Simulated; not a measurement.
**HCN···CH2F2 (SMILES C#N.FCF): density, localisation and related maps**

Input file:

```
crystal:
  periodic: [false, false, false]
  atoms:
    - {symbol: C, position_ang: [-0.311910, 0.040285, -2.154472]}
    - {symbol: N, position_ang: [0.570134, -0.690608, -2.173074]}
    - {symbol: H, position_ang: [-1.133294, 0.723445, -2.121528]}
    - {symbol: F, position_ang: [-0.635103, -0.867999, 1.864669]}
    - {symbol: C, position_ang: [0.252672, -0.026432, 1.292041]}
    - {symbol: F, position_ang: [-0.440296, 0.979463, 0.696682]}
    - {symbol: H, position_ang: [0.884946, 0.406357, 2.071437]}
    - {symbol: H, position_ang: [0.812852, -0.564511, 0.524346]}
basis:
  gaussian: {orbitals: "def2-TZVPPD.json"}
hamiltonian: {xc: pbe0, dispersion: d4}
output: {orbitals: {seedname: orbitals}}
```

Command:

```sh
dft run in.yaml --threads 4 --pin off --events-out ev --progress --plain --max-ram 9574MiB
```

Geometry: PBE0-D4/def2-TZVP.

Level of theory: RKS PBE0-D4/def2-TZVPPD.

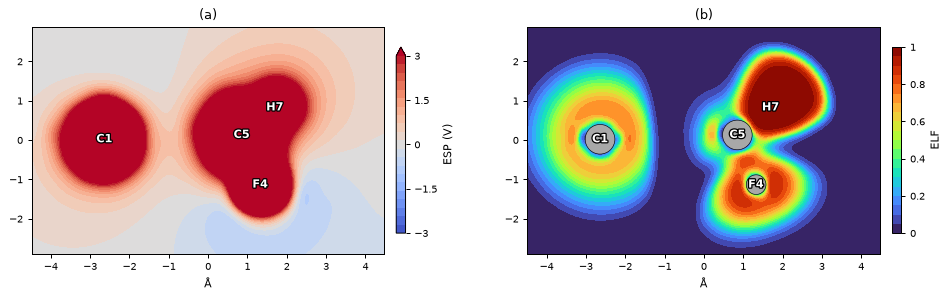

Figure 1. (a) molecular electrostatic potential; (b) ELF on the plane of atoms F4, C5 and H7. Grey discs cover the atomic cores in the ELF map.

### Interpret the plot.

Atoms in the plane: C, F and H. C–F (1.35 Å): the ELF peaks at about 0.85 between the atoms (a shared but strongly polarised pair). C–H (1.09 Å): the ELF climbs to about 1 towards the hydrogen, as it does in any bond to H: a covalent bond by its length. The ELF also peaks beside F4, away from the bonds: lone-pair regions. Outside the dense part of the complex the potential is most negative (−0.8 V) near F4.

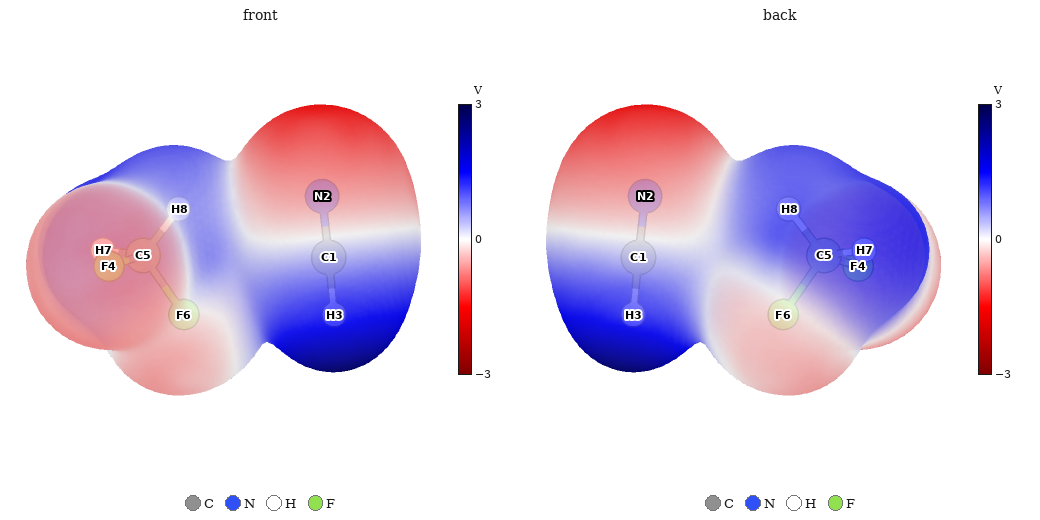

Figure 2. The molecular electrostatic potential painted on the density surface at 0.002 e/bohr³, seen from the front and from behind; red is negative and blue positive.

### Where is the surface potential most negative and most positive?

The most negative region (about −1.4 V) lies over N2, the most positive (about +2.7 V) over H3. N2 is a likely acceptor of a hydrogen bond.

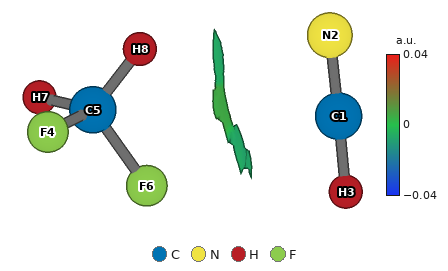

Figure 3. Non-covalent interaction (NCI) plot: the surface where the reduced density gradient is 0.5, for densities under 0.05 a.u., coloured by sign(λ₂)ρ; seen across its widest extent.

### Which non-covalent interactions does the plot reveal?

Between C1 and H3 on one side and F6 on the other: a weak contact (green).

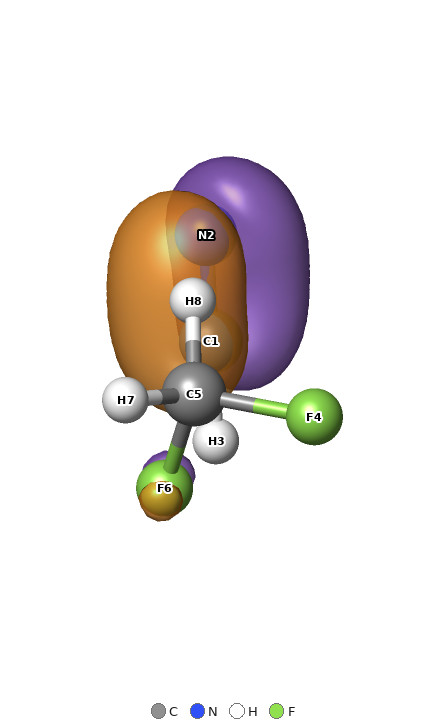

Figure 4. The HOMO−1 at ±0.2 Å⁻³ᐟ² (orange and purple are the two phases), seen at an oblique angle.

### Where does this orbital lie, and at what energy?

It lies mainly on N2 (about 50 %) and C1 (about 40 %); π-bonding across N2–C1. Its energy is −10.49 eV.

Timing: the PBE0-D4/def2-TZVPPD run behind this (8 atoms in its input) took 1.3 s of wall time on 4 threads of Intel Xeon 6975P-C. The host was shared with other jobs. The program was a development build.
